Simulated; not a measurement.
# Re(0001) / 4.5 Å / 2 layers Au(111) / 4.5 Å / Re(0001) under bias

Wanted: I(V), the biased transmission and the potential profile of Re(0001) / 4.5 Å / 2 layers Au(111) / 4.5 Å / Re(0001).

Program: an electronic-structure code. Level of theory: plane-wave DFT, PBE, PAW files; density and current solved under bias between two reservoirs (Landauer), atoms on ideal sites; PAW set soft_1. Results are calculated unless marked as measured.

## 1. The structure

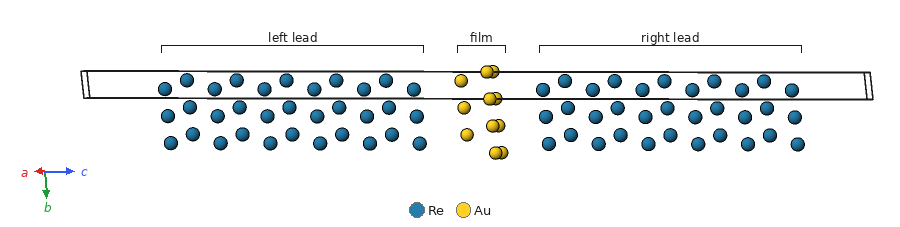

The starting structure, seen from the side, with the c axis across the page (rhenium blue, gold yellow). 1×3×1 cells are drawn. Some periodic images of atoms are drawn too.

The cell holds 24 atoms: 22 Re and 2 Au. Its edges and angles: a = 2.761 Å, b = 2.761 Å, c = 70.151 Å, α = 90.0°, β = 90.0°, γ = 120.0°. It derives from Re and Au. Regions: left lead, 11 atoms (11 Re); right lead, 11 atoms (11 Re); film, 2 atoms (2 Au). Vacuum lies along c.

## 2. With a voltage probe of 25 meV

The density is solved on a 8×8 mesh with one point along the slab's normal, since vacuum closes the cell; the transmission takes a finer 16×16 mesh, because tunnelling weighs small parts of the zone. The current is taken at 300 K, and the energy step of 0.036 eV resolves that Fermi function; the density is filled with the wider smearing of 0.1 eV, which the coarser mesh needs. The outer part of each lead acts as a reservoir. The middle film gets a voltage probe: a level width of 0.025 eV and a Fermi level of its own, at which no net current enters it.

input.yaml reads:

```yaml
crystal:
  lattice:
    - [2.7608, 0.0, 0.0]
    - [-1.3804, 2.3909229348, 0.0]
    - [0.0, 0.0, 70.1509817496]
  atoms:
    - { symbol: Re, position: [0.3333333333, 0.6666666667, 0.099784776] }
    - { symbol: Re, position: [0.6666666667, 0.3333333333, 0.1315605252] }
    - { symbol: Re, position: [0.3333333333, 0.6666666667, 0.1633362743] }
    - { symbol: Re, position: [0.6666666667, 0.3333333333, 0.1951120235] }
    - { symbol: Re, position: [0.3333333333, 0.6666666667, 0.2268877727] }
    - { symbol: Re, position: [0.6666666667, 0.3333333333, 0.2586635218] }
    - { symbol: Re, position: [0.3333333333, 0.6666666667, 0.290439271] }
    - { symbol: Re, position: [0.6666666667, 0.3333333333, 0.3222150202] }
    - { symbol: Re, position: [0.3333333333, 0.6666666667, 0.3539907693] }
    - { symbol: Re, position: [0.6666666667, 0.3333333333, 0.3857665185] }
    - { symbol: Re, position: [0.3333333333, 0.6666666667, 0.4175422677] }
    - { symbol: Au, position: [0.6666666667, 0.3333333333, 0.4816896237] }
    - { symbol: Au, position: [0.0, 0.0, 0.5183103763] }
    - { symbol: Re, position: [0.3333333333, 0.6666666667, 0.5824577323] }
    - { symbol: Re, position: [0.6666666667, 0.3333333333, 0.6142334815] }
    - { symbol: Re, position: [0.3333333333, 0.6666666667, 0.6460092307] }
    - { symbol: Re, position: [0.6666666667, 0.3333333333, 0.6777849798] }
    - { symbol: Re, position: [0.3333333333, 0.6666666667, 0.709560729] }
    - { symbol: Re, position: [0.6666666667, 0.3333333333, 0.7413364782] }
    - { symbol: Re, position: [0.3333333333, 0.6666666667, 0.7731122273] }
    - { symbol: Re, position: [0.6666666667, 0.3333333333, 0.8048879765] }
    - { symbol: Re, position: [0.3333333333, 0.6666666667, 0.8366637257] }
    - { symbol: Re, position: [0.6666666667, 0.3333333333, 0.8684394748] }
    - { symbol: Re, position: [0.3333333333, 0.6666666667, 0.900215224] }
kpoints:
  mp_grid: { grid: [8, 8, 1] }
hamiltonian:
  xc: pbe
  pseudopotentials: { kind: paw, paw: { folder: soft_1 } }
scf:
  occupations: { method: fermi_dirac, width: 0.1 }
  max_iter: 80
output:
  current_voltage:
    leads: [[4, 6], [17, 19]]
    bias: [0.5]
    kmesh: [16, 16]
    de: 0.036
    electrode_ends: [10, 13]
    voltage_probe: { sites: [11, 12], broadening: 0.025 }
  write_potential: true
  write_density: true
  volumetric_format: npy
```

Started as:

```console
$ dft run input.yaml --threads 4 --pin off --max-ram 15360MiB --backend cpu --events-out ev --progress --plain --runs-dir out
```

Numbers of over 12 decimals in the logs are rounded to 6 here.

Output:

```text
Engine: dft, aarch64-unknown-linux-gnu
Pseudopotentials: kind: paw
Pseudopotential: Re, paw, valence charge 15, recommended cutoff 420 eV (normal), soft_1/Re.paw
Pseudopotential: Au, paw, valence charge 19, recommended cutoff 420 eV (normal), soft_1/Au.paw
Functional definition: PBE
  parameter kappa = 0.804
  parameter beta = 0.066725
  exchange = pbe_x(kappa = kappa, mu = beta*pi^2/3)
  correlation = pbe_c(beta = beta)
Crystal: 24 atoms, lattice volume = 463.057 Å³
Basis set: ecut = 420 eV, 9025 PW (Γ)
Bands: 221, of which v1, the nominal top of the filled ones, is band 184 counted from 1 (183 counted from 0)
Symmetry: 6 space group operations
Space group: P3m1 (ITA 156), of the structure as read, at distance tolerance 7.7e-5 Å
k-points: 10 of 64 (time reversal used)
Non-local potential: Re, projectors of the file, l = 0: 3, l = 1: 2, l = 2: 2, l = 3: 1
Non-local potential: Au, projectors of the file, l = 0: 3, l = 1: 2, l = 2: 2, l = 3: 1
PAW form: soft (Blöchl's): semilocal exchange-correlation on the pseudo side does not see the compensation charge
PAW one-centre angular grid: Re, 590 points (default); XC on 64 Gauss nodes
PAW one-centre angular grid: Au, 590 points (default); XC on 64 Gauss nodes
Initial wavefunctions: pseudopotential atomic-orbital guess
Functional: x = pbe(κ = 0.804, μ = 0.219515), c = pbe(β = 0.066725)
SCF iter   1: F=—  HF=-265438.654858 eV  |F-HF|=—  |Δ(HF+E_count)|=         —  Δρ=1.34e-1  dr2=5.71e3  ethr=3.10e-3  ⟨swp⟩=7.3  Hψ=8615  notcnv=0  defer=4
preconditioner: auto → LDOS  [metal: Δε(μ)=0.001 eV  Ē_g=5.640 eV  σ=0.100 eV  W_gap=0.00  n_scr=58 (ndim 8)  ℏωp=22.9 eV  f_vac=0.186  D(μ)=25.23/eV (n_scr^D=304)  β→1.0]
SCF iter   2: F=—  HF=-265424.821404 eV  |F-HF|=—  |Δ(HF+E_count)|=    1.38e1  Δρ=3.87e-2  dr2=1.02e2  ethr=3.10e-3  ⟨swp⟩=3.2  Hψ=5450  notcnv=0  defer=64
SCF iter   3: F=—  HF=-265423.597124 eV  |F-HF|=—  |Δ(HF+E_count)|=    1.22e0  Δρ=2.75e-2  dr2=1.88e1  ethr=3.10e-3  ⟨swp⟩=2.8  Hψ=5386  notcnv=0  defer=70
SCF iter   4: F=—  HF=-265422.391608 eV  |F-HF|=—  |Δ(HF+E_count)|=    1.21e0  Δρ=7.13e-3  dr2=8.06e0  ethr=3.10e-3  ⟨swp⟩=2.7  Hψ=4608  notcnv=0  defer=72
SCF iter   5: F=—  HF=-265422.188412 eV  |F-HF|=—  |Δ(HF+E_count)|=   2.03e-1  Δρ=4.88e-3  dr2=5.94e0  ethr=2.19e-3  ⟨swp⟩=2.1  Hψ=3323  notcnv=0  defer=72
SCF iter   6: F=—  HF=-265422.091854 eV  |F-HF|=—  |Δ(HF+E_count)|=   9.66e-2  Δρ=2.44e-3  dr2=9.86e-1  ethr=1.61e-3  ⟨swp⟩=1.8  Hψ=2475  notcnv=0  defer=74
SCF iter   7: F=—  HF=-265422.083797 eV  |F-HF|=—  |Δ(HF+E_count)|=   8.06e-3  Δρ=1.63e-3  dr2=1.33e0  ethr=2.68e-4  ⟨swp⟩=2.1  Hψ=3300  notcnv=0  defer=80
SCF iter   8: F=—  HF=-265422.075631 eV  |F-HF|=—  |Δ(HF+E_count)|=   8.17e-3  Δρ=1.43e-3  dr2=6.58e-1  ethr=2.68e-4  ⟨swp⟩=1.5  Hψ=2295  notcnv=0  defer=80
SCF iter   9: F=—  HF=-265422.069828 eV  |F-HF|=—  |Δ(HF+E_count)|=   5.80e-3  Δρ=6.92e-4  dr2=1.64e-1  ethr=1.79e-4  ⟨swp⟩=1.7  Hψ=2311  notcnv=0  defer=80
SCF iter  10: F=—  HF=-265422.067874 eV  |F-HF|=—  |Δ(HF+E_count)|=   1.95e-3  Δρ=5.57e-5  dr2=5.16e-4  ethr=4.46e-5  ⟨swp⟩=1.8  Hψ=2639  notcnv=0  defer=80
SCF iter  11: F=—  HF=-265422.067713 eV  |F-HF|=—  |Δ(HF+E_count)|=   1.62e-4  Δρ=2.58e-5  dr2=1.12e-5  ethr=1.40e-7  ⟨swp⟩=2.5  Hψ=3680  notcnv=0  defer=78
SCF iter  12: F=—  HF=-265422.068294 eV  |F-HF|=—  |Δ(HF+E_count)|=   5.81e-4  Δρ=6.57e-6  dr2=2.17e-6  ethr=3.04e-9  ⟨swp⟩=2.8  Hψ=4172  notcnv=0  defer=78
SCF iter  13: F=—  HF=-265422.068294 eV  |F-HF|=—  |Δ(HF+E_count)|=   1.07e-7  Δρ=3.35e-6  dr2=6.67e-7  ethr=5.89e-10  ⟨swp⟩=1.8  Hψ=2589  notcnv=0  defer=78
SCF iter  14: F=—  HF=-265422.068294 eV  |F-HF|=—  |Δ(HF+E_count)|=  5.82e-10  Δρ=1.81e-6  dr2=2.58e-7  ethr=1.81e-10  ⟨swp⟩=1.9  Hψ=2443  notcnv=0  defer=78
SCF iter  15: F=-265422.068294 eV  HF=-265422.068294 eV  |F-HF|=1.40e-9  |Δ(HF+E_count)|=  1.16e-10  Δρ=6.14e-7  dr2=3.71e-9  ethr=2.72e-11  ⟨swp⟩=8.9  Hψ=7824  notcnv=0
SCF 1 converged in 15 iterations: F = -265422.068294 eV  dr2 = 3.71e-9
  greatest PAW one-centre occupation: 1.000 electrons in one spin orbital (limit 2), on the Au atom at site 11 (counted from 0), in its partial waves of l = 0
bias +0 V, iteration  1: dr2 2.33e-1 eV, mean Fermi level 17.2426 eV
bias +0 V, iteration  2: dr2 2.18e-3 eV, mean Fermi level 17.2419 eV
bias +0 V, iteration  3: dr2 9.20e-4 eV, mean Fermi level 17.2427 eV
bias +0 V, iteration  4: dr2 4.06e-5 eV, mean Fermi level 17.2429 eV
bias +0 V, iteration  5: dr2 2.30e-6 eV, mean Fermi level 17.2431 eV
bias +0 V, iteration  6: dr2 1.81e-7 eV, mean Fermi level 17.2432 eV
bias +0 V, iteration  7: dr2 2.58e-8 eV, mean Fermi level 17.2433 eV
transmission: 147 of 1470 steps passed
transmission: 294 of 1470 steps passed
[...]
transmission: 1470 of 1470 steps passed
bias +0.5 V, iteration  1: dr2 6.92e2 eV, mean Fermi level 17.2543 eV
bias +0.5 V, iteration  2: dr2 1.05e2 eV, mean Fermi level 17.2403 eV
bias +0.5 V, iteration  3: dr2 7.78e-1 eV, mean Fermi level 17.2401 eV
bias +0.5 V, iteration  4: dr2 4.96e-3 eV, mean Fermi level 17.2395 eV
bias +0.5 V, iteration  5: dr2 3.29e-4 eV, mean Fermi level 17.2396 eV
bias +0.5 V, iteration  6: dr2 3.14e-5 eV, mean Fermi level 17.2395 eV
bias +0.5 V, iteration  7: dr2 4.91e-6 eV, mean Fermi level 17.2395 eV
bias +0.5 V, iteration  8: dr2 1.23e-7 eV, mean Fermi level 17.2396 eV
bias +0.5 V, iteration  9: dr2 3.33e-8 eV, mean Fermi level 17.2396 eV
transmission: 147 of 1470 steps passed
transmission: 294 of 1470 steps passed
[...]
transmission: 1470 of 1470 steps passed
bias +0.5 V, iteration  1: dr2 3.41e-1 eV, mean Fermi level 17.2432 eV
bias +0.5 V, iteration  2: dr2 5.73e-3 eV, mean Fermi level 17.2457 eV
bias +0.5 V, iteration  3: dr2 2.50e-4 eV, mean Fermi level 17.2461 eV
bias +0.5 V, iteration  4: dr2 1.45e-5 eV, mean Fermi level 17.2462 eV
bias +0.5 V, iteration  5: dr2 1.87e-6 eV, mean Fermi level 17.2463 eV
bias +0.5 V, iteration  6: dr2 1.34e-7 eV, mean Fermi level 17.2462 eV
bias +0.5 V, iteration  7: dr2 2.81e-8 eV, mean Fermi level 17.2462 eV
transmission: 147 of 1470 steps passed
transmission: 294 of 1470 steps passed
[...]
transmission: 1470 of 1470 steps passed
bias +0.5 V, iteration  1: dr2 1.12e-1 eV, mean Fermi level 17.2442 eV
bias +0.5 V, iteration  2: dr2 3.96e-3 eV, mean Fermi level 17.2426 eV
bias +0.5 V, iteration  3: dr2 8.30e-5 eV, mean Fermi level 17.2422 eV
bias +0.5 V, iteration  4: dr2 4.82e-6 eV, mean Fermi level 17.2422 eV
bias +0.5 V, iteration  5: dr2 7.29e-7 eV, mean Fermi level 17.2421 eV
bias +0.5 V, iteration  6: dr2 6.13e-8 eV, mean Fermi level 17.2422 eV
transmission: 147 of 1470 steps passed
transmission: 294 of 1470 steps passed
[...]
transmission: 1470 of 1470 steps passed
WARN: The output density's exchange-correlation potential varies sharply where the density is thin. Do not read a vacuum level from v_tot or v_xc, or from such a field of the output density. On a cell that repeats whose density bears no net charge and no dipole along the vacuum's axis use v_es (v_loc + v_h of the components); under efield.dipole_correction with no amplitude use v_es + v_field, which holds any externa [...]
SCF converged after 15 iterations
Free energy (F): -265422.068294 eV
Harris-Foulkes:  -265422.068294 eV  (|F-HF|=1.40e-9)
Internal energy: -265421.357723 eV  (E = F + TS)
E sigma→0 (E₀):  -265421.713008 eV
Entropy (-TS):   -0.710571 eV (-29.607 meV/atom)
Fermi energy:    17.236008 eV
--- Per-component energies (eV) ---
  E_band       = -4329.794034
  E_kinetic    = 12647.613572
  E_local      = -494612.831693  (includes V_loc(G=0)·N_el)
  E_nonlocal   = 1962.257323
  E_hartree    = 243347.475202
  E_xc         = -8267.354281
  E_vxc        = -6894.816609  (∫ρ·V_xc dr)
  E_paw        = -210964.586647  (= ΣΔE_a)
  E_vpaw       = -4126.963407  (= ΣTr[D̂ρ^β])
  E_aug_tail   = 0.004271  (compensation charges beyond the density's cutoff)
  E_ewald      = 190466.064531
  E_smearing   = -0.710571  (= −TS)
  E_closure    = 0.000000  (closes the sum)
  Σ components = -265422.068294   (vs F -265422.068294, Δ=0.00e0)
--- Band table (eV; the first three rows and the last of 10) ---
  k-point 0: bands = [... 180 lower, 16.1640, 16.1640, 16.1921, 16.3081, 16.3081, 16.3081, 16.3081, 16.3596, ... 33 higher]
  k-point 1: bands = [... 180 lower, 16.3005, 16.3005, 16.3177, 16.3459, 16.4526, 16.4578, 16.4578, 16.4709, ... 33 higher]
  k-point 2: bands = [... 180 lower, 16.5890, 16.5890, 16.8421, 16.8421, 17.1203, 17.1203, 17.4165, 17.4165, ... 33 higher]
  k-point 9: bands = [... 180 lower, 17.1859, 17.1859, 17.3896, 17.3896, 17.7691, 17.7692, 18.3622, 18.3623, ... 33 higher]
--- Current–voltage curve ---
  leads      : [4, 6] from 7.00 to 29.29 and [17, 19] from 40.86 to 63.15 Å, reservoirs outside 21.19 and 48.97
  electrodes : end at 29.29 and 40.86 Å
  density    : 327 bands, filled at a thermal energy of 1.000e-1 eV; current at 300 K
  bias (V)   current (A)   every other point   every other energy   edges, levels   drop (V)   electrons moved   misfit (meV)   iterations
        +0      0.0000e0            0.0000e0             0.0000e0        0.0000e0     +0.000            0.00e0           99.9   7
      +0.5     9.1529e-7           8.0908e-7            9.0277e-7       4.0900e-8     +0.481           3.74e-3          103.5   22
  At 0 V the conductance is 3.8322e-6 S, 5.8057e13 S/m².
```

Elapsed: 15 min, on 4 threads of Arm Neoverse V1, shared host; peak memory 3.7 GiB; 43 min of CPU time.

The column dr2 measures how far the density is from self-consistency, as an energy; F and HF (Harris–Foulkes) agree once it is small.

Numbers from this step:

```
free energy                               : -265422.0683 eV
energy at zero smearing                   : -265421.7130 eV
Fermi energy                              : 17.24 eV
conductance at 0 V                        : 5.81e13 S/m²
conductance at 0 V per cell               : 0.04946 G₀
current at 0.5 V                          : 9.15e-7 A
voltage drop at 0.5 V                     : 0.4812 V
cell area                                 : 6.601 Å²
I/V at the lowest positive bias, per cell : 0.02363 G₀
```

Cell area 6.601 Å². Current through one cell, I against bias:

```csv
bias (V),"current through one cell, I (μA)"
0.000,0
0.500,0.915
```

Curves for up to five of the biases; the window between the two Fermi levels is ±V/2. The transmission per spin, zone mean by energy, zero at the mean Fermi level; read off at these points:

```csv
energy (eV),0 V,0.5 V
-0.540,-,0.0570
-0.468,-,0.0328
-0.360,-,0.00950
-0.288,0.0956,0.0114
-0.216,0.0575,0.0442
-0.108,0.0238,0.0127
-0.036,0.0527,0.00946
0.000,0.0541,0.0142
0.036,0.0520,0.0236
0.108,0.0122,0.0111
0.216,0.0145,0.0323
0.288,0.0362,0.0127
0.360,-,0.00902
0.468,-,0.00813
0.540,-,0.0177
```

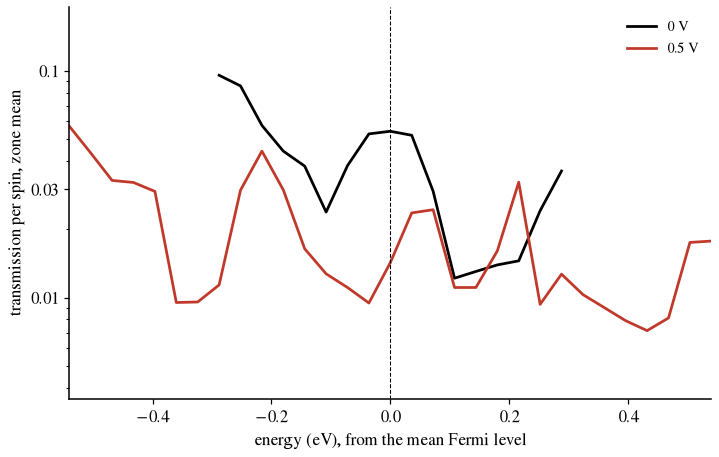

Transmission per spin, zone mean, plotted against energy.

Open channels of the leads at 0 V, zone mean against energy, zero at the Fermi level:

```csv
energy (eV),channels left,channels right
-0.288,1.40,1.40
-0.252,1.38,1.38
-0.216,1.45,1.45
-0.180,1.42,1.42
-0.144,1.45,1.45
-0.108,1.33,1.33
-0.072,1.26,1.26
-0.036,1.26,1.26
0.000,1.23,1.23
0.036,1.28,1.28
0.072,1.30,1.30
0.108,1.21,1.21
0.144,1.21,1.21
0.180,1.21,1.21
0.216,1.22,1.22
0.252,1.31,1.31
0.288,1.29,1.29
```

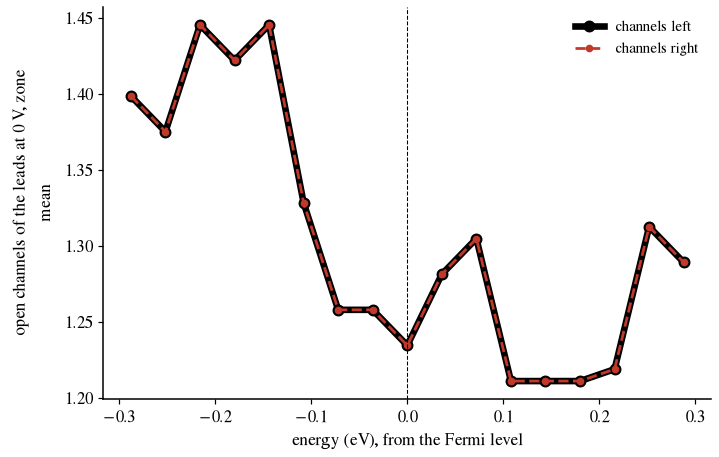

Open channels of the leads at 0 V, zone mean, plotted against energy.

Table of Hartree potential energy less that at 0 V, planar mean, 0.5 V by z:

```csv
z (Å),"Hartree potential energy less that at 0 V, planar mean, 0.5 V (eV)"
0,-0.00207
5,0.233
10,0.249
15,0.247
20,0.243
25,0.236
30,0.225
35,0.0179
40,-0.229
45,-0.242
50,-0.248
55,-0.249
60,-0.251
65,-0.239
70,-0.00944
```

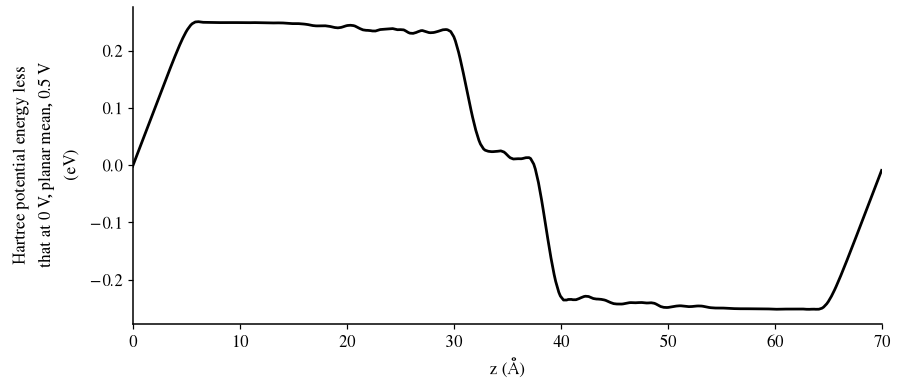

Hartree potential energy less that at 0 V, planar mean, 0.5 V against z.

The biased cycles converged, and the potential of a lead differs from one period to the next by at most 103 meV, more than the few hundredths of an eV wanted.

By hand: at 0.5 V the transmission averages 0.0197 per spin between −V/2 and V/2, so I ≈ G0 T V = 7.748×10⁻⁵ S × 0.0197 × 0.5 V = 7.6e-7 A, against 9.2e-7 A from the program's sum. The listed transmission is the coherent part alone; the rest of the current passes by way of the voltage probe.

(Part 1 of 2 ends here.)

[Logs are printed without paths, hosts, clocks, repeated set-up lines and the standing remarks that a program may print on its own settings, such as how far it seeks lower states.]

[Hosts, paths, dates, database ids (printed as entryN), source tags and the programs' standing remarks are cut or masked in the printed files.]
